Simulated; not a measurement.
## SiH3O: geometry relaxation

System: SiH3O, multiplicity 2.
Method: B3LYP/def2-SVP, UKS.

Figures and captions count atoms from 1; the log counts them from 0 in places.

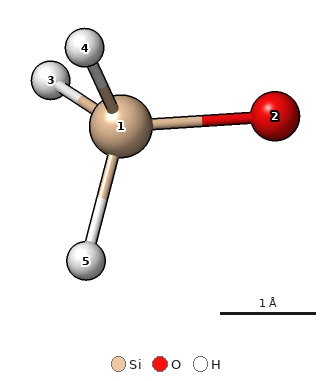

The starting structure (ball-and-stick view, seen at a tilt; atoms are numbered from 1 in the order of the input). Bond lengths as drawn: H–Si 1.49 Å and O–Si 1.64 Å.

## Input file
```yaml
crystal:
  periodic: [false, false, false]
  atoms:
    - {symbol: Si, position_ang: [-0.741700, 0.650900, -0.296500]}
    - {symbol: O, position_ang: [0.533500, -0.139300, 0.373700]}
    - {symbol: H, position_ang: [-1.409200, -0.197600, -1.323800]}
    - {symbol: H, position_ang: [-0.260900, 1.901300, -0.937500]}
    - {symbol: H, position_ang: [-1.722500, 0.988100, 0.766400]}
basis:
  gaussian: {orbitals: def2-SVP}
magnetization: {spin_polarized: true, initial_magnetization: 1}
hamiltonian: {xc: {name: B3LYP}}
relax: {}
```

Launched with:
```bash
dft run run.yaml --threads 1 --pin off --max-ram 3480MiB --events-out events.jsonl --progress --plain --runs-dir runs
```

## The program's output
```
The last accepted step is kept in runs//last_step.txt (removed where the run ends without a failure and the disk answers)
Functional definition: B3LYP
  name "B3LYP"
  parameter a0 = 0.2
  parameter ax = 0.72
  parameter ac = 0.81
  exchange = (1 - a0 - ax)*slater_x + ax*b88_x + a0*exact_x
  correlation = (1 - ac)*vwn_rpa_c + ac*lyp_c
476 factors; integrals over basis functions are off by at most 3.1e-4 eV
mean field evaluation 1: about -9962.5488 eV, gradient 3.5e1 eV
mean field evaluation 2: about -9927.7592 eV, gradient 9.3e1 eV
mean field evaluation 4: about -9968.1076 eV, gradient 3.0e0 eV
mean field evaluation 8: about -9968.1624 eV, gradient 4.2e-2 eV
mean field evaluation 16: about -9968.1710 eV, gradient 3.6e-2 eV
mean field evaluation 32: about -9968.1800 eV, gradient 4.6e-7 eV
mean field -9968.17998883 eV, -366.3238579143 hartree, gradient 2.2e-8 eV, S^2 0.753845; 2 other end points of the search recorded, 0 dependent functions left out
the calculation of the forces begins
reference -9968.18017774 eV, -366.3238648567 hartree; 13, 12 occupied and 34, 35 virtual orbitals, 476 factors
relax step   1: F+E_penalty+E_count = -9968.17998883 eV  Δ(F+E_penalty+E_count) = +0.000e0 eV  max|allowed force component| = 9.956e-1 eV/Å  Δτ_max = 0.0000 Å  (186 SCF iters, accepted)
these checks for a lower state are left out or cut short: starts, cluster_reference, orbital_swaps, neighbouring_geometries, increment
476 factors; integrals over basis functions are off by at most 2.9e-4 eV
mean field -9968.21766690 eV, -366.3252425580 hartree, gradient 2.7e-6 eV, S^2 0.753954; 0 other end points of the search recorded, 0 dependent functions left out
[... from here on the field's lines of each further geometry are left out, up to the last ...]
relax step   2: F+E_penalty+E_count = -9968.21766690 eV  Δ(F+E_penalty+E_count) = -3.768e-2 eV  max|allowed force component| = 4.715e-1 eV/Å  Δτ_max = 0.0443 Å  (45 SCF iters, accepted)
relax step   3: F+E_penalty+E_count = -9968.22456361 eV  Δ(F+E_penalty+E_count) = -6.897e-3 eV  max|allowed force component| = 1.486e-1 eV/Å  Δτ_max = 0.0201 Å  (81 SCF iters, accepted)
relax step   4: F+E_penalty+E_count = -9968.22056289 eV  Δ(F+E_penalty+E_count) = +4.001e-3 eV  max|allowed force component| = 2.410e-1 eV/Å  Δτ_max = 0.0290 Å  (85 SCF iters, rejected (line search))
relax step   5: F+E_penalty+E_count = -9968.22529339 eV  Δ(F+E_penalty+E_count) = -7.298e-4 eV  max|allowed force component| = 1.125e-2 eV/Å  Δτ_max = 0.0055 Å  (48 SCF iters, accepted)
relax step   6: F+E_penalty+E_count = -9968.22536128 eV  Δ(F+E_penalty+E_count) = -6.789e-5 eV  max|allowed force component| = 2.149e-2 eV/Å  Δτ_max = 0.0021 Å  (78 SCF iters, accepted)
relax step   7: F+E_penalty+E_count = -9968.22669783 eV  Δ(F+E_penalty+E_count) = -1.337e-3 eV  max|allowed force component| = 9.844e-2 eV/Å  Δτ_max = 0.0147 Å  (87 SCF iters, accepted)
relax step   8: F+E_penalty+E_count = -9968.23253927 eV  Δ(F+E_penalty+E_count) = -5.841e-3 eV  max|allowed force component| = 1.316e-1 eV/Å  Δτ_max = 0.0357 Å  (70 SCF iters, accepted)
relax step   9: F+E_penalty+E_count = -9968.16984705 eV  Δ(F+E_penalty+E_count) = +6.269e-2 eV  max|allowed force component| = 8.834e-1 eV/Å  Δτ_max = 0.1258 Å  (63 SCF iters, rejected (line search))
relax step  10: F+E_penalty+E_count = -9968.23485862 eV  Δ(F+E_penalty+E_count) = -2.319e-3 eV  max|allowed force component| = 5.990e-2 eV/Å  Δτ_max = 0.0161 Å  (39 SCF iters, accepted)
relax step  11: F+E_penalty+E_count = -9968.23544760 eV  Δ(F+E_penalty+E_count) = -5.890e-4 eV  max|allowed force component| = 4.402e-2 eV/Å  Δτ_max = 0.0171 Å  (80 SCF iters, accepted)
relax step  12: F+E_penalty+E_count = -9968.23546771 eV  Δ(F+E_penalty+E_count) = -2.011e-5 eV  max|allowed force component| = 2.183e-2 eV/Å  Δτ_max = 0.0092 Å  (38 SCF iters, accepted)
the calculation of the forces begins
reference -9968.23576917 eV, -366.3259078042 hartree; 13, 12 occupied and 34, 35 virtual orbitals, 476 factors
relax step  13: F+E_penalty+E_count = -9968.23558055 eV  Δ(F+E_penalty+E_count) = -1.128e-4 eV  max|allowed force component| = 4.972e-3 eV/Å  Δτ_max = 0.0050 Å  (68 SCF iters, accepted)
476 factors; integrals over basis functions are off by at most 3.0e-4 eV
mean field evaluation 224: about -9968.1761 eV, gradient 2.2e-1 eV
```

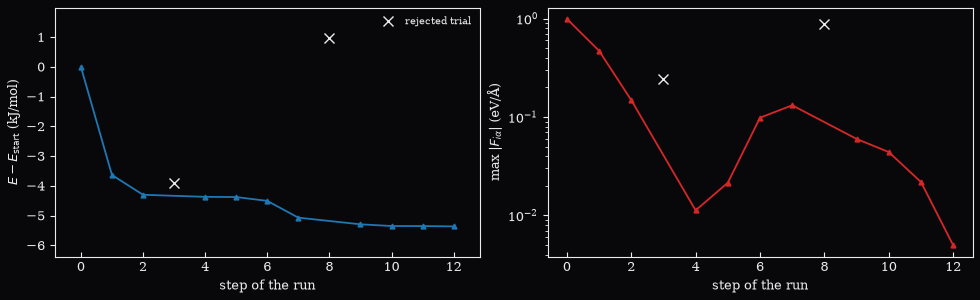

Progress of the relaxation, step by step (the first geometry is step 0 here and step 1 in the log).

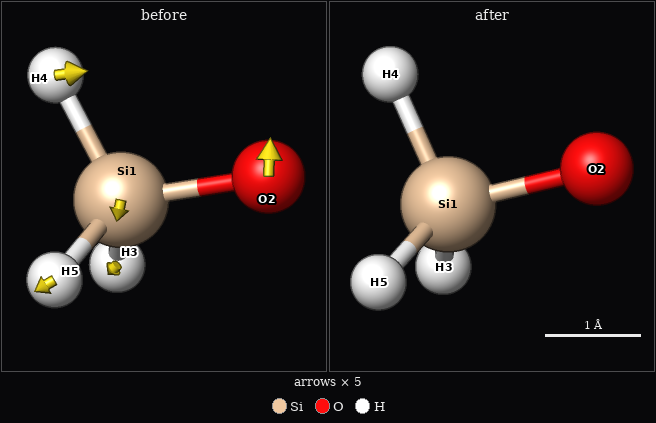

Before (left) and after (right) the relaxation, at one scale (ball-and-stick view, seen at a tilt). The yellow arrows give the displacements, magnified 5 times. The largest move after the best rigid fit is that of O2, 0.085 Å. Largest moves by element: O 0.085 Å, H 0.074 Å, Si 0.048 Å. Among the contacts that change: Si1–O2 1.643 → 1.680 Å, Si1–H4 1.485 → 1.500 Å. Among the angles that change: O2–Si1–H4 109.3° → 101.1°, O2–Si1–H5 109.3° → 112.8°, O2–Si1–H3 110.8° → 112.8°. Over 12 geometry steps the energy falls by 5.36 kJ/mol. The largest force component goes from 1 to 0.005 eV/Å. The line search rejected the trial steps at points 3, 8 (counted from 0) and went back. (Atoms are counted from 1 in the order of the input.)

```
mean field -9968.23558055 eV, -366.3259008724 hartree, gradient 3.5e-7 eV, S^2 0.753838; 3 other end points of the search recorded, 0 dependent functions left out
the calculation of the forces begins
reference -9968.23576917 eV, -366.3259078042 hartree; 13, 12 occupied and 34, 35 virtual orbitals, 476 factors
Total energy: -9968.23576917 eV, -366.3259078042 hartree
Atom 0 at    -0.782649     0.628073    -0.286249 Å, force     0.003074    -0.004972     0.002221 eV/Å
Atom 1 at     0.597523    -0.091868     0.344643 Å, force    -0.003156     0.002592    -0.001614 eV/Å
Atom 2 at    -1.438829    -0.201867    -1.336825 Å, force    -0.000273     0.001869     0.001243 eV/Å
Atom 3 at    -0.205069     1.866486    -0.903772 Å, force     0.001643     0.001407    -0.001825 eV/Å
Atom 4 at    -1.771775     1.002576     0.764503 Å, force    -0.001289    -0.000896    -0.000025 eV/Å
Dipole moment:    -0.291703     0.146242    -0.130026 e Å
```

## Trajectory as extended XYZ (Å, eV, eV/Å), 13 frames, from step=1 to step=13
```
5
Properties=species:S:1:pos:R:3:forces:R:3 step=1 energy=-9968.17999
Si   -0.7417    0.6509   -0.2965   -0.9956   0.0107  -0.8451
O     0.5335   -0.1393    0.3737    0.9912  -0.3451   0.6631
H    -1.4092   -0.1976   -1.3238   -0.1298   0.0996  -0.0585
H    -0.2609    1.9013   -0.9375    0.1697   0.1806   0.0015
H    -1.7225    0.9881    0.7664   -0.0356   0.0541   0.2389
5
Properties=species:S:1:pos:R:3:forces:R:3 step=2 energy=-9968.21767
Si   -0.7524    0.6268   -0.3184   -0.4715   0.2274  -0.2800
O     0.5497   -0.1101    0.4029    0.4371  -0.2249   0.2526
H    -1.4423   -0.1983   -1.3527    0.0093   0.0352   0.0271
H    -0.2498    1.8973   -0.9235    0.0576   0.0089  -0.0512
H    -1.7061    0.9878    0.7739   -0.0325  -0.0465   0.0515
5
Properties=species:S:1:pos:R:3:forces:R:3 step=3 energy=-9968.22456
Si   -0.7576    0.6319   -0.3199   -0.1486   0.1292  -0.0540
O     0.5577   -0.1045    0.4124    0.1163  -0.0764   0.0562
H    -1.4500   -0.1879   -1.3535    0.0147  -0.0138   0.0048
H    -0.2372    1.8928   -0.9385   -0.0051  -0.0290   0.0141
H    -1.7137    0.9710    0.7818    0.0228  -0.0100  -0.0212
5
Properties=species:S:1:pos:R:3:forces:R:3 step=4 energy=-9968.22056 accepted=F
Si   -0.7646    0.6491   -0.3142    0.0046  -0.2410  -0.0634
O     0.5529   -0.1238    0.3929    0.0762   0.0846   0.0750
H    -1.4276   -0.2013   -1.3408   -0.0898   0.0786  -0.0412
H    -0.2402    1.8993   -0.9370    0.0352   0.0459  -0.0016
H    -1.7213    0.9800    0.7814   -0.0262   0.0319   0.0312
5
Properties=species:S:1:pos:R:3:forces:R:3 step=5 energy=-9968.22529
Si   -0.7615    0.6357   -0.3193   -0.0087  -0.0073   0.0113
O     0.5601   -0.1071    0.4099    0.0087   0.0030  -0.0042
H    -1.4472   -0.1899   -1.3522   -0.0021   0.0010  -0.0021
H    -0.2366    1.8922   -0.9376    0.0048   0.0001   0.0014
H    -1.7156    0.9724    0.7816   -0.0027   0.0032  -0.0063
5
Properties=species:S:1:pos:R:3:forces:R:3 step=6 energy=-9968.22536
Si   -0.7622    0.6355   -0.3185   -0.0080  -0.0198   0.0215
O     0.5616   -0.1067    0.4084    0.0043   0.0110  -0.0134
H    -1.4472   -0.1900   -1.3520   -0.0009   0.0020  -0.0023
H    -0.2359    1.8913   -0.9366    0.0107   0.0016   0.0009
H    -1.7171    0.9733    0.7810   -0.0061   0.0053  -0.0066
5
Properties=species:S:1:pos:R:3:forces:R:3 step=7 energy=-9968.22670
Si   -0.7651    0.6326   -0.3108   -0.0984  -0.0113   0.0246
O     0.5691   -0.1048    0.3959    0.0766   0.0100  -0.0169
H    -1.4451   -0.1910   -1.3488    0.0004  -0.0024  -0.0130
H    -0.2319    1.8865   -0.9305    0.0443  -0.0139   0.0134
H    -1.7279    0.9801    0.7765   -0.0229   0.0175  -0.0081
5
Properties=species:S:1:pos:R:3:forces:R:3 step=8 energy=-9968.23254
Si   -0.7754    0.6208   -0.2937    0.0006   0.1316   0.0280
O     0.5932   -0.0954    0.3712   -0.0296   0.0221  -0.0800
H    -1.4458   -0.1915   -1.3478    0.0257  -0.0430   0.0140
H    -0.2194    1.8731   -0.9157    0.0220  -0.0955   0.0494
H    -1.7533    0.9964    0.7684   -0.0187  -0.0151  -0.0113
5
Properties=species:S:1:pos:R:3:forces:R:3 step=9 energy=-9968.16985 accepted=F
Si   -0.8132    0.6003   -0.2394    0.8834   0.2055  -0.5290
O     0.6619   -0.0642    0.2705   -0.7623   0.1276   0.1287
H    -1.4397   -0.2068   -1.3295   -0.0449  -0.0289   0.1351
H    -0.1654    1.8282   -0.8605   -0.2444  -0.1205   0.0865
H    -1.8445    1.0459    0.7412    0.1682  -0.1836   0.1786
5
Properties=species:S:1:pos:R:3:forces:R:3 step=10 energy=-9968.23486
Si   -0.7816    0.6246   -0.2913    0.0567   0.0402   0.0571
O     0.5973   -0.0887    0.3571   -0.0594   0.0176  -0.0599
H    -1.4456   -0.1973   -1.3426    0.0178  -0.0165   0.0056
H    -0.2065    1.8674   -0.9081   -0.0076  -0.0388   0.0148
H    -1.7644    0.9974    0.7672   -0.0075  -0.0025  -0.0176
5
Properties=species:S:1:pos:R:3:forces:R:3 step=11 energy=-9968.23545
Si   -0.7832    0.6291   -0.2829    0.0062  -0.0135  -0.0440
O     0.5993   -0.0924    0.3405   -0.0102   0.0054   0.0120
H    -1.4374   -0.2021   -1.3353    0.0028   0.0104   0.0143
H    -0.2031    1.8656   -0.9041   -0.0092  -0.0035   0.0113
H    -1.7763    1.0033    0.7641    0.0104   0.0011   0.0064
5
Properties=species:S:1:pos:R:3:forces:R:3 step=12 energy=-9968.23547
Si   -0.7810    0.6288   -0.2884   -0.0195  -0.0135   0.0218
O     0.5953   -0.0933    0.3488    0.0085   0.0069  -0.0123
H    -1.4394   -0.2012   -1.3375    0.0040   0.0033  -0.0013
H    -0.2072    1.8685   -0.9061    0.0106  -0.0010  -0.0008
H    -1.7685    1.0006    0.7654   -0.0036   0.0044  -0.0075
5
Properties=species:S:1:pos:R:3:forces:R:3 step=13 energy=-9968.23558
Si   -0.7826    0.6281   -0.2862    0.0031  -0.0050   0.0022
O     0.5975   -0.0919    0.3446   -0.0032   0.0026  -0.0016
H    -1.4388   -0.2019   -1.3368   -0.0003   0.0019   0.0012
H    -0.2051    1.8665   -0.9038    0.0016   0.0014  -0.0018
H    -1.7718    1.0026    0.7645   -0.0013  -0.0009   0.0000
```

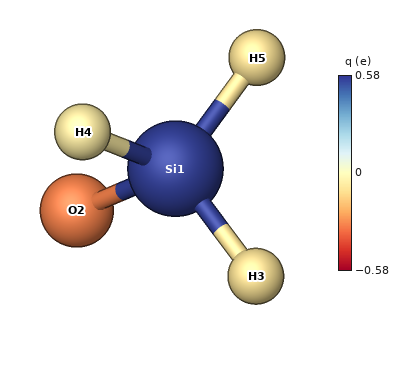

Mulliken charges, as the colour of each atom (ball-and-stick view, seen at a tilt; atoms are numbered from 1 in the order of the input). By element: Si +0.56, O −0.30 and H −0.10 to −0.06 e.

## Summary

| quantity | value |
| --- | --- |
| outcome | converged |
| total energy | −366.325908 hartree |
| basis functions | 47 |
| largest force | 0.006 eV/Å |
| ⟨S²⟩ | 0.754 |
| SCF solution under orbital rotations | stable |
| dipole moment | 1.69 D |
| hardware | 1 thread of Arm Neoverse V2, 24 GiB of memory available, shared host |
| wall time | 30 s |
| peak memory | 0.11 GiB |
